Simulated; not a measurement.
# HfC/GaN/HfC, plane by plane

A film of GaN between HfC on both sides, with empty space beyond the electrodes. The atoms were relaxed with PBE.

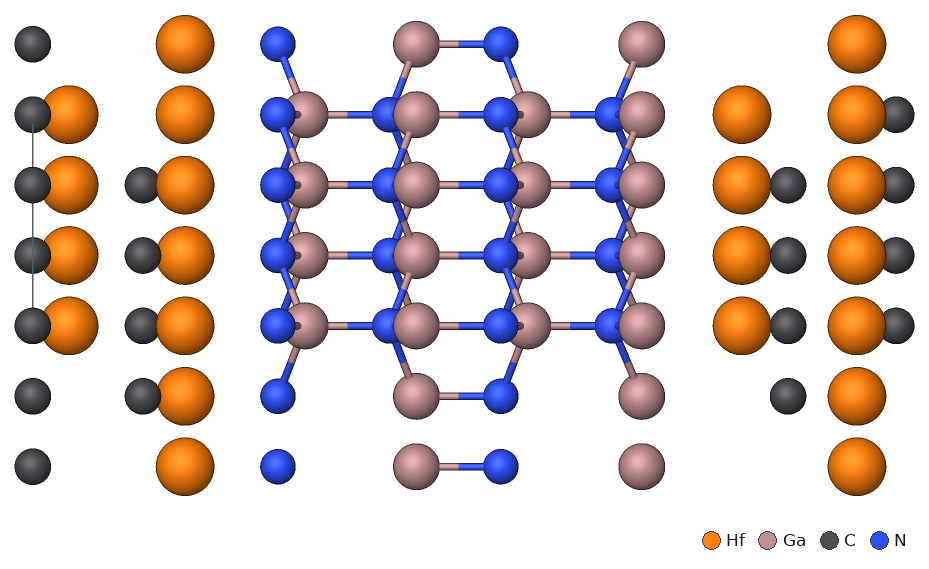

GaN has the wurtzite structure here. Left to right the picture shows four planes of HfC, eight planes that each hold Ga or N, and four planes of HfC. From its first to its last plane the GaN film measures 8.49 Å. Next to it the electrodes' nearest planes stand 2.17 Å away on the left and 2.34 Å on the right. To share one net in the plane, the materials are stretched (+) or compressed (−) along the interface: GaN by +2.1 %.

| plane | atoms | distance to the next (Å) |
| --- | --- | --- |
| 1 | 1 C | 0.85 |
| 2 | 1 Hf | 1.72 |
| 3 | 1 C | 0.98 |
| 4 | 1 Hf | 2.17 |
| 5 | 1 N | 0.64 |
| 6 | 1 Ga | 1.97 |
| 7 | 1 N | 0.63 |
| 8 | 1 Ga | 1.97 |
| 9 | 1 N | 0.63 |
| 10 | 1 Ga | 1.97 |
| 11 | 1 N | 0.69 |
| 12 | 1 Ga | 2.34 |
| 13 | 1 Hf | 1.08 |
| 14 | 1 C | 1.61 |
| 15 | 1 Hf | 0.92 |
| 16 | 1 C |  |

Run time: 2.4 min on 4 threads of Arm Neoverse N1, shared host (relaxation of atoms, PBE, HfGaCN, 16 atoms, k-mesh 8×8×1, cutoff 420 eV).
